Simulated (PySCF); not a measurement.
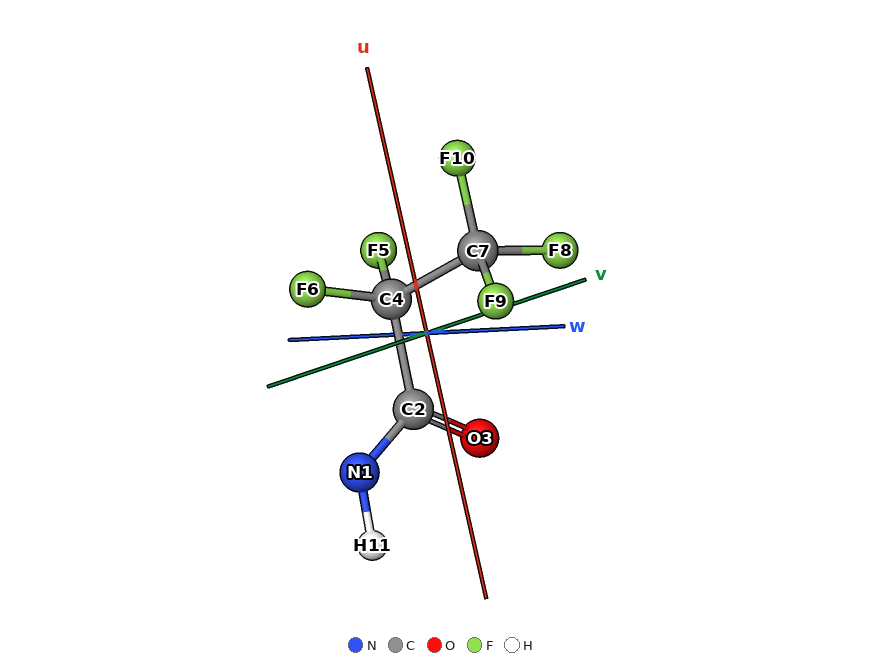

The lines u, v and w are the principal axes of the g tensor. The species is neutral and a spin doublet. The geometry was computed by an optimisation with GFN2-xTB. No frequency run is at hand to confirm it as a minimum. Method: UKS B3LYP, pcH-1 on C F H N O, non-relativistic, mean-field spin-orbit, GIAO (PySCF 2.14.0).

**Along which axis does g lie farthest from the free-electron value?**

Along v: the shift is 24430 ppm.

Give the principal values and shifts.

```csv
axis,g,shift (ppm)
u,2.00046,−1860
v,2.02675,24430
w,2.00547,3146
```

Cost: the PySCF run behind this (11 atoms in its input) took 2 min of wall time on one thread of Arm Neoverse V2, with a peak memory of 0.96 GiB. The host was shared with other jobs.
